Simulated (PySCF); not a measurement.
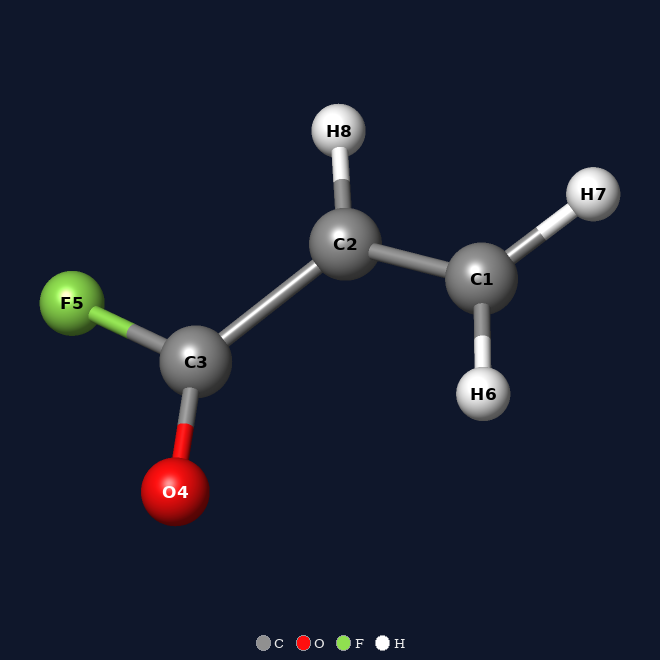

The geometry was computed by an optimisation with PBE0-D3(BJ)/def2-TZVP. No frequency run is at hand to confirm it as a minimum. Level of theory: PBE0/pcJ-2 indirect spin-spin coupling, non-relativistic, gas phase (PySCF 2.14.0). Isotopes: 13C, 19F, 1H, 17O.

Give the spin–spin coupling constants of these pairs, with the number of bonds between them: C1/C2, C2/H8, C3/F5, C1/H8, C2/H6, C3/H8, C3/H7, F5/H8.

```json
{"pair": "C1, C2", "bonds apart": "1", "J (Hz)": "72.2"}
{"pair": "C2, H8", "bonds apart": "1", "J (Hz)": "165.7"}
{"pair": "C3, F5", "bonds apart": "1", "J (Hz)": "−397.8"}
{"pair": "C1, H8", "bonds apart": "2", "J (Hz)": "−1.3"}
{"pair": "C2, H6", "bonds apart": "2", "J (Hz)": "−5.5"}
{"pair": "C3, H8", "bonds apart": "2", "J (Hz)": "1.0"}
{"pair": "C3, H7", "bonds apart": "3", "J (Hz)": "17.3"}
{"pair": "F5, H8", "bonds apart": "3", "J (Hz)": "−8.6"}
```

Density functionals are unreliable for couplings to fluorine, so those rows may be far off.

Timing: the PBE0/pcJ-2 indirect spin-spin coupling run behind this (8 atoms in its input) needed 35 s of wall time on one thread of Intel Xeon 6975P-C, with a peak memory of 1 GiB. The host was shared with other jobs, which can slow a run.
